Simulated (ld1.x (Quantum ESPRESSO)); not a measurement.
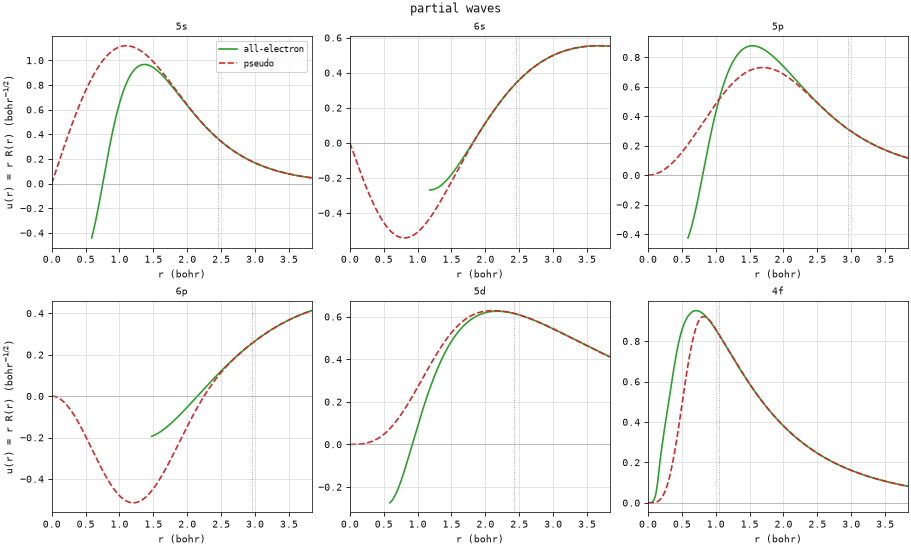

Figure 1. Pseudo-waves (dashed) against the all-electron radial functions (solid). Dotted lines mark the matching radii. The innermost oscillations of some all-electron curves aren't drawn. Pseudo-waves: 5s has no node; 6s has a node at about 1.8 bohr; 5p has no node; 6p has a node at about 2.2 bohr; 5d has no node; 4f has no node. A node in 6s and 6p is allowed, since a lower shell of the same l is also in the valence. The s and p channels couldn't be tested for ghost states or cutoffs, since the overlap operator isn't positive definite there.

## Ce: pseudopotential generation (part 1 of 2)

Cerium (Ce, Z = 58), core [Kr] 4d10, reference valence 4f1 5s2 5p6 5d1 6s1.75 6p0.25, valence charge 12. Computed at this level: ultrasoft potential, LDA (PZ), scalar-relativistic, made with ld1.x (Quantum ESPRESSO) 7.5.

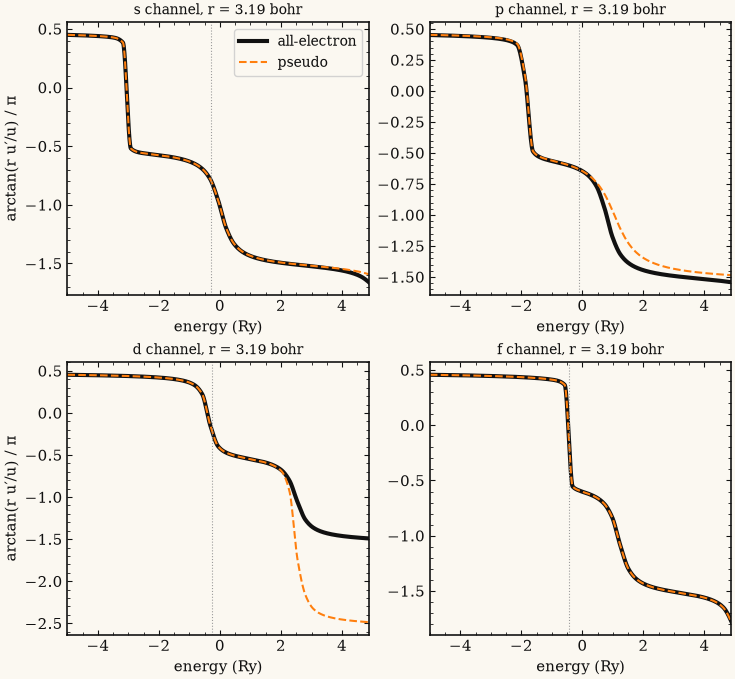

Figure 2. Unwrapped phase arctan(r u′/u) in units of π against energy, all-electron (solid) and pseudo (dashed); the pseudo phase is matched to the all-electron one at the reference energy. Here u = r R(r). A near-vertical step is a level narrower than the spacing of the points behind the curves. The dotted line marks the reference energy of the channel.

- First channel to depart above its reference energy: the p channel: its phase error passes 0.05 rad 0.5 Ry above its reference energy, against 2.3 Ry for d.
- Range over which the phases agree within 0.05 rad: s: up to about 4.1 Ry; p: between about -1.8 and 0.3 Ry; d: up to about 2.1 Ry; f: over the whole range drawn. The potential isn't sound: its overlap operator has a negative eigenvalue, -0.81.

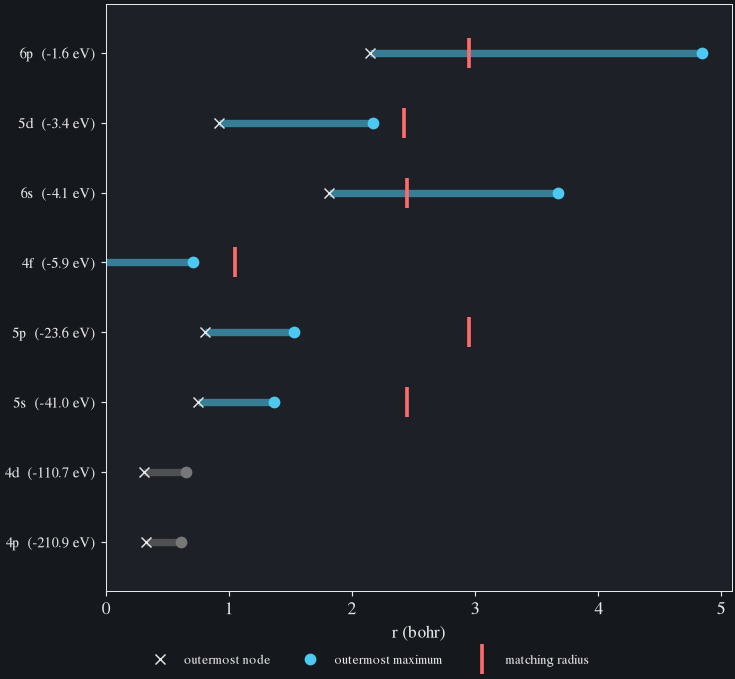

Figure 3. Outer shells of the all-electron reference atom: each bar runs from the outermost node (or the nucleus) to the outermost maximum of u(r); the tick is the radius chosen for the pseudo-wave. Shells without a tick have no pseudo-wave of their own. Levels, nodes and maxima are from ld1.x, scalar-relativistic.

- Radii against the shells: 5s: 2.45 bohr, outside the maximum; 5p: 2.95 bohr, outside the maximum; 4f: 1.05 bohr, outside the maximum; 6s: 2.45 bohr, between node and maximum; 5d: 2.42 bohr, outside the maximum; 6p: 2.95 bohr, between node and maximum.

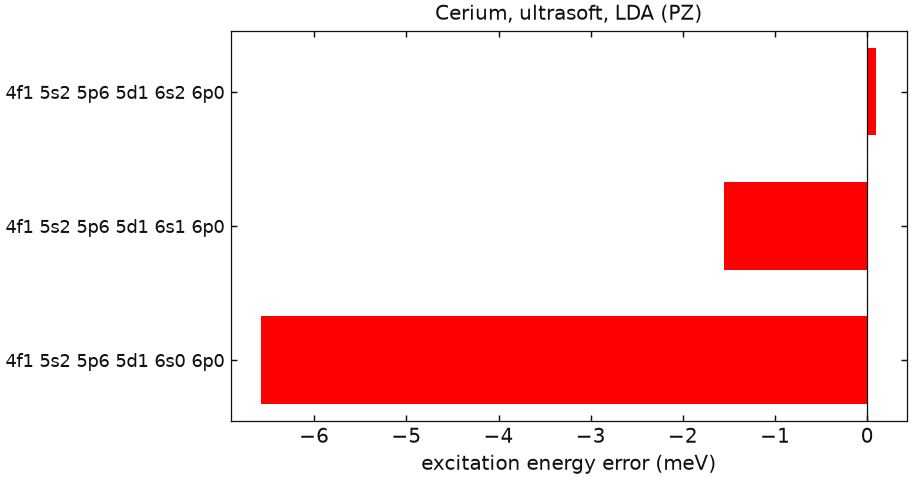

Figure 4. Errors, all-electron minus pseudo, of the energies of valence configurations relative to the unpolarised reference 4f1 5s2 5p6 5d1 6s1.75 6p0.25. Not all tests gave a result: test run stopped at test 4 of 9 (negative rho).

- Worst configuration: 4f1 5s2 5p6 5d1 6s0 6p0 (charge +2): the error is -6.6 meV on an all-electron energy of +17.00 eV relative to the reference, or 0.039 %.
- Configurations within 10 meV and within 50 meV: 3 and 3 of 3.
- Errors in meV: 4f1 5s2 5p6 5d1 6s2 6p0: +0.1; 4f1 5s2 5p6 5d1 6s1 6p0: -1.6; 4f1 5s2 5p6 5d1 6s0 6p0: -6.6.

Input and output of the run follow.

### Input file
```
 &input
   title='Ce', zed=58., rel=1, dft='PZ', iswitch=3,
   config='[Xe] 4f1 5d1 6s1.75 6p0.25',
   nld=4, rlderiv=3.20, eminld=-5.0, emaxld=5.0, deld=0.02
 /
 &inputp
   pseudotype=3, tm=.true., lloc=-1, rcloc=0.95,
   nlcc=.true., new_core_ps=.true.,
   which_augfun='PSQ', rmatch_augfun=0.95,
   file_pseudopw='Ce.UPF', file_wfcaegen='ae.wfc', file_wfcncgen='nc.wfc', file_beta='beta', file_chi='chi', file_wfcusgen='us.wfc'
 /
8
5S  1  0   2.00   0.00  1.95  2.45  0.0
6S  2  0   1.75   0.00  1.95  2.45  0.0
5P  2  1   6.00   0.00  2.40  2.95  0.0
6P  3  1   0.25   0.00  2.40  2.95  0.0
5D  3  2   1.00   0.00  2.00  2.42  0.0
5D  3  2   0.00   0.80  2.00  2.42  0.0
4F  4  3   1.00   0.00  0.85  1.05  0.0
4F  4  3   0.00  -0.05  0.85  1.05  0.0
 &test
   configts(1)='4f1 5s2 5p6 5d1 6s1.75 6p0.25'
 /
```

### Input of the test run
```
 &input
   title='Ce', zed=58., rel=1, dft='PZ', iswitch=2,
   config='[Xe] 4f1 5d1 6s1.75 6p0.25'
 /
 &test
   file_pseudo='Ce.UPF', nconf=10,
   configts(1)='4f1 5s2 5p6 5d1 6s1.75 6p0.25',
   configts(2)='4f1 5s2 5p6 5d1 6s2 6p0',
   configts(3)='4f1 5s2 5p6 5d1 6s1 6p0',
   configts(4)='4f1 5s2 5p6 5d1 6s0 6p0',
   configts(5)='4f0 5s2 5p6 5d0 6s0 6p0',
   configts(6)='4f1 5s2 5p6 5d1 6s1 6p1',
   configts(7)='4f1 5s2 5p6 5d2 6s1 6p0',
   configts(8)='4f1 5s2 5p6 5d0 6s0 6p0',
   configts(9)='4f1 5s2 5p6 5d1 6s1.75 6p0.25', lsdts(9)=1,
   configts(10)='4f1 5s2 5p6 5d1 6s2 6p0', lsdts(10)=1
 /
```

Launched with:
```bash
ld1.x < Ce.in > Ce.out
```

### Log
```
     Program LD1 v.7.5
     --------------------------- All-electron run ----------------------------

     Ce
     scalar relativistic calculation

     atomic number is 58.00
     dft =PZ   lsd =0 sic =0 latt =0  beta=0.20 tr2=1.0E-14
     Exchange-correlation= PZ
                           (   1   1   0   0   0   0   0)
     mesh =1255 r(mesh) = 100.94310 a.u. xmin = -7.00 dx = 0.01250
     1 Ry =  13.60569312 eV, c = 137.03599908

     n l     nl                  e(Ry)          e(Ha)          e(eV)
     1 0     1S 1( 2.00)     -2956.8651     -1478.4326    -40230.1993
     2 0     2S 1( 2.00)      -473.5360      -236.7680     -6442.7850
     2 1     2P 1( 6.00)      -424.3117      -212.1559     -5773.0551
     3 0     3S 1( 2.00)      -101.9512       -50.9756     -1387.1169
     3 1     3P 1( 6.00)       -86.2949       -43.1475     -1174.1019
     4 0     4S 1( 2.00)       -20.6177       -10.3089      -280.5182
     4 1     4P 1( 6.00)       -15.5025        -7.7512      -210.9221
     3 2     3D 1(10.00)       -63.9966       -31.9983      -870.7181
     5 0     5S 1( 2.00)        -3.0146        -1.5073       -41.0161
     5 1     5P 1( 6.00)        -1.7337        -0.8668       -23.5879
     4 2     4D 1(10.00)        -8.1386        -4.0693      -110.7317
     4 3     4F 1( 1.00)        -0.4338        -0.2169        -5.9024
     5 2     5D 1( 1.00)        -0.2515        -0.1257        -3.4212
     6 0     6S 1( 1.75)        -0.2983        -0.1492        -4.0588
     6 1     6P 1( 0.25)        -0.1145        -0.0573        -1.5585

     final scf error:  9.3E-15 reached in  28 iterations

     Etot =  -17707.730316 Ry,   -8853.865158 Ha, -240925.944589 eV

     Ekin =   18764.768913 Ry,    9382.384457 Ha,  255307.687357 eV
     Encl =  -42905.805441 Ry,  -21452.902721 Ha, -583763.222030 eV
     Eh   =    6838.474206 Ry,    3419.237103 Ha,   93042.181471 eV
     Exc  =    -405.167994 Ry,    -202.583997 Ha,   -5512.591387 eV

     normalization and overlap integrals

     s(1S/1S) =  1.000000  <r> =   0.0246  <r2> =    0.0008  r(max) =   0.0158
     s(2S/2S) =  1.000000  <r> =   0.1053  <r2> =    0.0131  r(max) =   0.0887
     s(2P/2P) =  1.000000  <r> =   0.0924  <r2> =    0.0104  r(max) =   0.0717
     s(3S/3S) =  1.000000  <r> =   0.2790  <r2> =    0.0889  r(max) =   0.2534
     s(3P/3P) =  1.000000  <r> =   0.2770  <r2> =    0.0889  r(max) =   0.2502
     s(4S/4S) =  1.000000  <r> =   0.6377  <r2> =    0.4589  r(max) =   0.5928
     s(4P/4P) =  1.000000  <r> =   0.6752  <r2> =    0.5185  r(max) =   0.6154
     s(3D/3D) =  1.000000  <r> =   0.2537  <r2> =    0.0759  r(max) =   0.2049
     s(5S/5S) =  1.000000  <r> =   1.5146  <r2> =    2.5789  r(max) =   1.3697
     s(5P/5P) =  1.000000  <r> =   1.7593  <r2> =    3.5114  r(max) =   1.5327
     s(4D/4D) =  1.000000  <r> =   0.7448  <r2> =    0.6434  r(max) =   0.6551
     s(4F/4F) =  1.000000  <r> =   1.1012  <r2> =    1.6124  r(max) =   0.7061
     s(5D/5D) =  1.000000  <r> =   2.9223  <r2> =   10.2919  r(max) =   2.1751
     s(6S/6S) =  1.000000  <r> =   4.2799  <r2> =   20.7441  r(max) =   3.6769
     s(6P/6P) =  1.000000  <r> =   5.8063  <r2> =   38.5608  r(max) =   4.8407

     ------------------------ End of All-electron run ------------------------

     --------------------- Generating US pseudopotential ---------------------

      Generating local potential from pseudized AE potential:
      Matching radius rcloc =   0.9500

      Local pseudo, rcloc= 0.941 Estimated cut-off energy=    27.69 Ry

      Computing core charge for nlcc:

       r > 1.09 : true rho core
      Core charge pseudized with two Bessel functions
      Integrated core pseudo-charge :  21.69
      Wfc-us  5S rcutus= 2.434  Estimated cut-off energy=     9.35 Ry
      Wfc-us  6S rcutus= 2.434  Estimated cut-off energy=    18.83 Ry
      Wfc-us  5P rcutus= 2.973  Estimated cut-off energy=     9.81 Ry
      Wfc-us  6P rcutus= 2.973  Estimated cut-off energy=    18.33 Ry
      Wfc-us  5D rcutus= 2.434  Estimated cut-off energy=    18.94 Ry
      Wfc-us  5D rcutus= 2.434  Estimated cut-off energy=    22.21 Ry
      Wfc-us  4F rcutus= 1.040  Estimated cut-off energy=   143.44 Ry
      Wfc-us  4F rcutus= 1.040  Estimated cut-off energy=   144.90 Ry

     Q pseudized with Bessel functions
     Expected ecutrho=     631.3823 due to l1=  3   l2=  3

     ------------------- End of pseudopotential generation -------------------

     --------------------------- All-electron run ----------------------------

     Ce
     scalar relativistic calculation

     atomic number is 58.00
     dft =PZ   lsd =0 sic =0 latt =0  beta=0.20 tr2=1.0E-14
     Exchange-correlation= PZ
                           (   1   1   0   0   0   0   0)
     mesh =1255 r(mesh) = 100.94310 a.u. xmin = -7.00 dx = 0.01250
     1 Ry =  13.60569312 eV, c = 137.03599908

     n l     nl                  e(Ry)          e(Ha)          e(eV)
     1 0     1S 1( 2.00)     -2956.8651     -1478.4326    -40230.1993
     2 0     2S 1( 2.00)      -473.5360      -236.7680     -6442.7850
     2 1     2P 1( 6.00)      -424.3117      -212.1559     -5773.0551
     3 0     3S 1( 2.00)      -101.9512       -50.9756     -1387.1169
     3 1     3P 1( 6.00)       -86.2949       -43.1475     -1174.1019
     4 0     4S 1( 2.00)       -20.6177       -10.3089      -280.5182
     4 1     4P 1( 6.00)       -15.5025        -7.7512      -210.9221
     3 2     3D 1(10.00)       -63.9966       -31.9983      -870.7181
     5 0     5S 1( 2.00)        -3.0146        -1.5073       -41.0161
     5 1     5P 1( 6.00)        -1.7337        -0.8668       -23.5879
     4 2     4D 1(10.00)        -8.1386        -4.0693      -110.7317
     4 3     4F 1( 1.00)        -0.4338        -0.2169        -5.9024
     5 2     5D 1( 1.00)        -0.2515        -0.1257        -3.4212
     6 0     6S 1( 1.75)        -0.2983        -0.1492        -4.0588
     6 1     6P 1( 0.25)        -0.1145        -0.0573        -1.5585

     final scf error:  9.3E-15 reached in  28 iterations

     Etot =  -17707.730316 Ry,   -8853.865158 Ha, -240925.944589 eV

     Ekin =   18764.768913 Ry,    9382.384457 Ha,  255307.687357 eV
     Encl =  -42905.805441 Ry,  -21452.902721 Ha, -583763.222030 eV
     Eh   =    6838.474206 Ry,    3419.237103 Ha,   93042.181471 eV
     Exc  =    -405.167994 Ry,    -202.583997 Ha,   -5512.591387 eV

     normalization and overlap integrals

     s(1S/1S) =  1.000000  <r> =   0.0246  <r2> =    0.0008  r(max) =   0.0158
     s(2S/2S) =  1.000000  <r> =   0.1053  <r2> =    0.0131  r(max) =   0.0887
     s(2P/2P) =  1.000000  <r> =   0.0924  <r2> =    0.0104  r(max) =   0.0717
     s(3S/3S) =  1.000000  <r> =   0.2790  <r2> =    0.0889  r(max) =   0.2534
     s(3P/3P) =  1.000000  <r> =   0.2770  <r2> =    0.0889  r(max) =   0.2502
     s(4S/4S) =  1.000000  <r> =   0.6377  <r2> =    0.4589  r(max) =   0.5928
     s(4P/4P) =  1.000000  <r> =   0.6752  <r2> =    0.5185  r(max) =   0.6154
     s(3D/3D) =  1.000000  <r> =   0.2537  <r2> =    0.0759  r(max) =   0.2049
     s(5S/5S) =  1.000000  <r> =   1.5146  <r2> =    2.5789  r(max) =   1.3697
     s(5P/5P) =  1.000000  <r> =   1.7593  <r2> =    3.5114  r(max) =   1.5327
     s(4D/4D) =  1.000000  <r> =   0.7448  <r2> =    0.6434  r(max) =   0.6551
     s(4F/4F) =  1.000000  <r> =   1.1012  <r2> =    1.6124  r(max) =   0.7061
     s(5D/5D) =  1.000000  <r> =   2.9223  <r2> =   10.2919  r(max) =   2.1751
     s(6S/6S) =  1.000000  <r> =   4.2799  <r2> =   20.7441  r(max) =   3.6769
     s(6P/6P) =  1.000000  <r> =   5.8063  <r2> =   38.5608  r(max) =   4.8407

     ------------------------ End of All-electron run ------------------------

     Computing logarithmic derivative in   3.18460
     Computing logarithmic derivative in   3.18460
     Computing the partial wave expansion
     R is outside the sphere for l=    0 j= 0.00
     R is outside the sphere for l=    0 j= 0.00
     R is outside the sphere for l=    1 j= 0.00
     R is outside the sphere for l=    1 j= 0.00
     R is outside the sphere for l=    2 j= 0.00
     R is outside the sphere for l=    2 j= 0.00
     R is outside the sphere for l=    3 j= 0.00
     R is outside the sphere for l=    3 j= 0.00

     ---------------------- Testing the pseudopotential ----------------------

     Ce
     scalar relativistic calculation

     atomic number is 58.00   valence charge is 12.00
     dft =PZ   lsd =0 sic =0 latt =0  beta=0.20 tr2=1.0E-14
     mesh =1255 r(mesh) = 100.94310 xmin = -7.00 dx = 0.01250

     n l     nl             e AE (Ry)        e PS (Ry)    De AE-PS (Ry)
     4 3     4F   1( 1.00)       -0.43382       -0.43368       -0.00014
     1 0     5S   1( 2.00)       -3.01463       -3.01460       -0.00002
     2 1     5P   1( 6.00)       -1.73368       -1.73367       -0.00001
     3 2     5D   1( 1.00)       -0.25145       -0.25144       -0.00001
     2 0     6S   1( 1.75)       -0.29832       -0.29831       -0.00000
     3 1     6P   1( 0.25)       -0.11455       -0.11455       -0.00000

     eps = 2.0E-15  iter =  9

     Etot =  -17707.730316 Ry,   -8853.865158 Ha, -240925.944589 eV
     Etotps =  -139.520777 Ry,     -69.760388 Ha,   -1898.276876 eV

     Ekin =      29.077448 Ry,      14.538724 Ha,     395.618829 eV
     Encl =    -206.291986 Ry,    -103.145993 Ha,   -2806.745461 eV
     Ehrt =      63.406574 Ry,      31.703287 Ha,     862.690384 eV
     Ecxc =     -75.218370 Ry,     -37.609185 Ha,   -1023.398060 eV
     (Ecc =     -60.543476 Ry,     -30.271738 Ha,    -823.735951 eV)
     Epseu=      49.505558 Ry,      24.752779 Ha,     673.557433 eV

     ---------------------- End of pseudopotential test ----------------------
```

### Output of the test run (extracts)
```
     ---------------------- Testing the pseudopotential ----------------------

     Ce
     scalar relativistic calculation

     atomic number is 58.00   valence charge is 12.00
     dft =PZ   lsd =0 sic =0 latt =0  beta=0.20 tr2=1.0E-14
     mesh =1255 r(mesh) = 100.94310 xmin = -7.00 dx = 0.01250

     n l     nl             e AE (Ry)        e PS (Ry)    De AE-PS (Ry)
     4 3     4F   1( 1.00)       -0.43382       -0.43368       -0.00014
     1 0     5S   1( 2.00)       -3.01463       -3.01460       -0.00002
     2 1     5P   1( 6.00)       -1.73368       -1.73367       -0.00001
     3 2     5D   1( 1.00)       -0.25145       -0.25144       -0.00001
     2 0     6S   1( 1.75)       -0.29832       -0.29831       -0.00000
     3 1     6P   1( 0.25)       -0.11455       -0.11455       -0.00000

     eps = 2.0E-15  iter =  9

     Etot =  -17707.730316 Ry,   -8853.865158 Ha, -240925.944589 eV
     Etotps =  -139.520777 Ry,     -69.760388 Ha,   -1898.276876 eV

     Ekin =      29.077448 Ry,      14.538724 Ha,     395.618829 eV
     Encl =    -206.291986 Ry,    -103.145993 Ha,   -2806.745461 eV
     Ehrt =      63.406574 Ry,      31.703287 Ha,     862.690384 eV
     Ecxc =     -75.218370 Ry,     -37.609185 Ha,   -1023.398060 eV
     (Ecc =     -60.543476 Ry,     -30.271738 Ha,    -823.735951 eV)
     Epseu=      49.505558 Ry,      24.752779 Ha,     673.557433 eV

     ---------------------- End of pseudopotential test ----------------------

     ---------------------- Testing the pseudopotential ----------------------

     Ce
     scalar relativistic calculation

     atomic number is 58.00   valence charge is 12.00
     dft =PZ   lsd =0 sic =0 latt =0  beta=0.20 tr2=1.0E-14
     mesh =1255 r(mesh) = 100.94310 xmin = -7.00 dx = 0.01250

     n l     nl             e AE (Ry)        e PS (Ry)    De AE-PS (Ry)
     4 3     4F   1( 1.00)       -0.41230       -0.41190       -0.00040
     1 0     5S   1( 2.00)       -2.99306       -2.99289       -0.00017
     2 1     5P   1( 6.00)       -1.71244       -1.71231       -0.00013
     3 2     5D   1( 1.00)       -0.23398       -0.23396       -0.00002
     2 0     6S   1( 2.00)       -0.28561       -0.28560       -0.00001
     3 1     6P   1( 0.00)       -0.10375       -0.10375       -0.00000

     eps = 4.4E-15  iter =  9

     Etot =  -17707.775999 Ry,   -8853.887999 Ha, -240926.566130 eV
     Etotps =  -139.566466 Ry,     -69.783233 Ha,   -1898.898511 eV
     dEtot_ae =      -0.045682 Ry
     dEtot_ps =      -0.045689 Ry,   Delta E=       0.000007 Ry

     Ekin =      28.955264 Ry,      14.477632 Ha,     393.956442 eV
     Encl =    -206.556536 Ry,    -103.278268 Ha,   -2810.344848 eV
     Ehrt =      63.648911 Ry,      31.824455 Ha,     865.987549 eV
     Ecxc =     -75.241156 Ry,     -37.620578 Ha,   -1023.708073 eV
     (Ecc =     -60.543476 Ry,     -30.271738 Ha,    -823.735951 eV)
     Epseu=      49.627050 Ry,      24.813525 Ha,     675.210419 eV

     ---------------------- End of pseudopotential test ----------------------
```

(Continued in part 2.) Outcome of the run: generated, but the overlap operator is not positive, so unusable.

The run behind this took 2 s of wall time on one thread (processor not recorded).
